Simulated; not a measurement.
# GeMeH3 (CH6Ge): geometry optimisation

Aim: relax GeMeH3 (CH6Ge) at this level.

Program: an electronic-structure code. Level of theory: RKS B3LYP-D4/def2-TZVP. These are calculated values, not measurements.

### Step 1. The system as given

8 atoms, charge 0, spin multiplicity 1.

Atoms are counted from 1 here; the program's logs count them from 0.

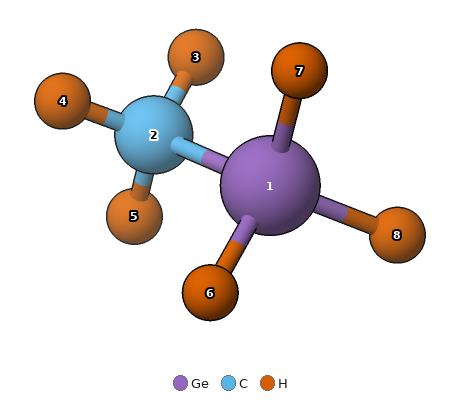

As it starts; germanium purple, carbon blue, hydrogen orange; atoms are numbered from 1 in the order of the file.

Coordinates:

```xyz
8
CH6Ge
Ge   -0.00189    0.00307   -0.92444
C     0.00214   -0.00348    1.04364
H    -1.03442    0.03732    1.43043
H     0.55808    0.87257    1.42991
H     0.48518   -0.92421    1.42393
H     1.45103   -0.02866   -1.47103
H    -0.70100    1.28096   -1.46197
H    -0.75913   -1.23756   -1.47047
```

### Step 2. Relaxation

input.yaml

```yaml
crystal:
  periodic: [false, false, false]
  atoms:
    - { symbol: Ge, position_ang: [-0.001888, 0.00307, -0.92444] }
    - { symbol: C, position_ang: [0.002142, -0.003477, 1.043639] }
    - { symbol: H, position_ang: [-1.034418, 0.037325, 1.430431] }
    - { symbol: H, position_ang: [0.558081, 0.872567, 1.429914] }
    - { symbol: H, position_ang: [0.48518, -0.924212, 1.423933] }
    - { symbol: H, position_ang: [1.451033, -0.028665, -1.471032] }
    - { symbol: H, position_ang: [-0.701002, 1.280961, -1.46197] }
    - { symbol: H, position_ang: [-0.759129, -1.237558, -1.470474] }
basis:
  gaussian: { orbitals: def2-TZVP }
hamiltonian:
  xc: { name: B3LYP }
  dispersion: d4
output:
  forces: true
relax:
  f_tol: 0.003
  max_steps: 120
```

Started as:

```console
$ dft run input.yaml --threads 1 --pin off --max-ram 2560MiB --backend cpu --events-out ev --progress --plain --runs-dir out
```

What it wrote:

```text
Warning: RAYON_NUM_THREADS=1 ignored (pool sized by the plan → 1); use --threads N
The last accepted step is kept in <dir> (removed where the run ends without a failure and the disk answers)
Engine: dft, aarch64-unknown-linux-gnu
Functional definition: B3LYP
  parameter a0 = 0.2
  parameter ax = 0.72
  parameter ac = 0.81
  exchange = (1 - a0 - ax)*slater_x + ax*b88_x + a0*exact_x
  correlation = (1 - ac)*vwn_rpa_c + ac*lyp_c
833 factors; their error is unknown
mean field evaluation 1: about -57648.6962 eV, gradient 5.4e1 eV
mean field evaluation 2: about -57643.8160 eV, gradient 6.6e1 eV
mean field evaluation 4: about -57654.7380 eV, gradient 9.0e-1 eV
mean field evaluation 8: about -57654.9475 eV, gradient 2.5e-1 eV
mean field -57654.94759125 eV, -2118.7802440513 hartree, gradient 6.3e-5 eV, S^2 0.000000; 0 other end points of the search recorded, 0 dependent functions left out
the calculation of the forces begins
reference -57654.94783693 eV, -2118.7802530801 hartree; 22, 22 occupied and 93, 93 virtual orbitals, 833 factors
relax step   1: F+E_penalty+E_count = -57655.11240360 eV  Δ(F+E_penalty+E_count) = +0.000e0 eV  max|allowed force component| = 5.230e-1 eV/Å  Δτ_max = 0.0000 Å  (23 SCF iters, accepted)
these checks for a lower state are left out or cut short: starts, cluster_reference, orbital_swaps, neighbouring_geometries, increment
833 factors; their error is unknown
mean field evaluation 16: about -57654.7547 eV, gradient 1.1e0 eV
mean field -57654.96438761 eV, -2118.7808613063 hartree, gradient 8.7e-6 eV, S^2 0.000000; 0 other end points of the search recorded, 0 dependent functions left out
the calculation of the forces begins
reference -57654.96463198 eV, -2118.7808702865 hartree; 22, 22 occupied and 93, 93 virtual orbitals, 833 factors
relax step   2: F+E_penalty+E_count = -57655.12943364 eV  Δ(F+E_penalty+E_count) = -1.703e-2 eV  max|allowed force component| = 1.887e-1 eV/Å  Δτ_max = 0.0136 Å  (29 SCF iters, accepted)
these checks for a lower state are left out or cut short: starts, cluster_reference, orbital_swaps, neighbouring_geometries, increment
833 factors; their error is unknown
mean field -57654.96561682 eV, -2118.7809064790 hartree, gradient 8.5e-6 eV, S^2 0.000000; 0 other end points of the search recorded, 0 dependent functions left out
the calculation of the forces begins
reference -57654.96586071 eV, -2118.7809154415 hartree; 22, 22 occupied and 93, 93 virtual orbitals, 833 factors
relax step   3: F+E_penalty+E_count = -57655.13071842 eV  Δ(F+E_penalty+E_count) = -1.285e-3 eV  max|allowed force component| = 1.725e-2 eV/Å  Δτ_max = 0.0052 Å  (30 SCF iters, accepted)
these checks for a lower state are left out or cut short: starts, cluster_reference, orbital_swaps, neighbouring_geometries, increment
833 factors; their error is unknown
mean field evaluation 32: about -57654.9656 eV, gradient 2.3e-1 eV
mean field -57654.96564874 eV, -2118.7809076520 hartree, gradient 8.5e-6 eV, S^2 0.000000; 0 other end points of the search recorded, 0 dependent functions left out
the calculation of the forces begins
reference -57654.96589264 eV, -2118.7809166150 hartree; 22, 22 occupied and 93, 93 virtual orbitals, 833 factors
relax step   4: F+E_penalty+E_count = -57655.13073755 eV  Δ(F+E_penalty+E_count) = -1.913e-5 eV  max|allowed force component| = 1.685e-3 eV/Å  Δτ_max = 0.0040 Å  (30 SCF iters, accepted)
833 factors; their error is unknown
mean field -57654.96564874 eV, -2118.7809076520 hartree, gradient 1.5e-5 eV, S^2 0.000000; 1 other end points of the search recorded, 0 dependent functions left out
the calculation of the forces begins
reference -57654.96589264 eV, -2118.7809166150 hartree; 22, 22 occupied and 93, 93 virtual orbitals, 833 factors
Total energy: -57655.13098145 eV, -2118.7869835168 hartree
Atom 0 at    -0.001918     0.003110    -0.923210 Å, force     0.000042    -0.000047     0.001332 eV/Å
Atom 1 at     0.002173    -0.003506     1.042975 Å, force    -0.000015     0.000009    -0.001685 eV/Å
Atom 2 at    -1.018957     0.028826     1.421959 Å, force    -0.000036    -0.000402    -0.000009 eV/Å
Atom 3 at     0.543005     0.863422     1.421550 Å, force    -0.000319     0.000228    -0.000001 eV/Å
Atom 4 at     0.484798    -0.906571     1.415709 Å, force     0.000347     0.000195    -0.000013 eV/Å
Atom 5 at     1.440806    -0.033944    -1.462799 Å, force     0.000205    -0.000285     0.000108 eV/Å
Atom 6 at    -0.691296     1.274740    -1.453968 Å, force     0.000134     0.000336     0.000149 eV/Å
Atom 7 at    -0.758613    -1.226066    -1.462215 Å, force    -0.000357    -0.000035     0.000119 eV/Å
Dipole moment:     0.000299    -0.000487     0.145833 e Å
```

It took 16 s on 1 thread of Arm Neoverse V2, shared host; peak memory 0.19 GiB.

Relaxation path:

```csv
step,energy from step 1 (eV),largest force component (eV/Å)
1,0.0000,0.5230
2,-0.0170,0.1887
3,-0.0183,0.0172
4,-0.0183,0.0017
```

Bonds that changed most:

```csv
bond,before (Å),after (Å),change (Å)
C2–H3,1.107,1.090,-0.017
C2–H4,1.107,1.090,-0.017
C2–H5,1.107,1.090,-0.017
Ge1–H6,1.553,1.541,-0.012
Ge1–H8,1.553,1.541,-0.012
Ge1–H7,1.553,1.541,-0.012
Ge1–C2,1.968,1.966,-0.002
```

### Step 3. What came out

```
             quantity      value
        energy gained  0.0183 eV
root mean square move    0.015 Å
        dipole moment     0.70 D
```

Bond lengths: Ge1–C2 1.966 Å, Ge1–H6 1.541 Å, Ge1–H7 1.541 Å, Ge1–H8 1.541 Å, C2–H3 1.090 Å, C2–H4 1.090 Å, C2–H5 1.090 Å. Angles: C2–Ge1–H6 110.4°, C2–Ge1–H7 110.4°, C2–Ge1–H8 110.4°, H6–Ge1–H7 108.6°, H6–Ge1–H8 108.6°, H7–Ge1–H8 108.6°, Ge1–C2–H3 110.2°, Ge1–C2–H4 110.2°, Ge1–C2–H5 110.2°, H3–C2–H4 108.7°, H3–C2–H5 108.7°, H4–C2–H5 108.7°. No frequencies were computed here.
